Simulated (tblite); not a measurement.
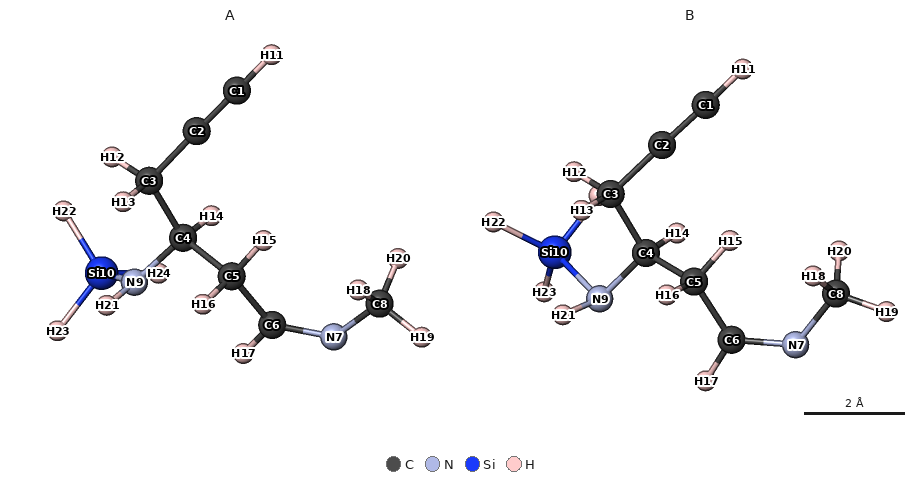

Two geometries of C7H14N2Si, drawn at one scale. One is the start of a relaxation, the other its converged end. The picture is a ball-and-stick view, seen at a tilt.

These are results of GFN2-xTB geometry optimisation, gas phase (tblite), not measurements. 

Q: Which one is relaxed?

A: Structure A is the relaxed one. Over 149 geometry steps the energy falls by 1.011 eV. The atom that moves furthest after the best rigid fit is H24 (1.78 Å). Largest moves by element: H 1.78 Å, C 0.53 Å, Si 0.49 Å, N 0.42 Å. Some distances before and after: N9–Si10 1.805 → 1.717 Å, N9–H21 1.053 → 1.009 Å, C4–C5 1.502 → 1.537 Å, C6–N7 1.288 → 1.254 Å. Bond angles that change, for instance: C4–N9–Si10 105.8° → 124.1°, Si10–N9–H21 105.2° → 119.0°, N9–Si10–H23 111.7° → 103.8°. The run took 2.6 s on 1 thread of Arm Neoverse N1 (shared host).
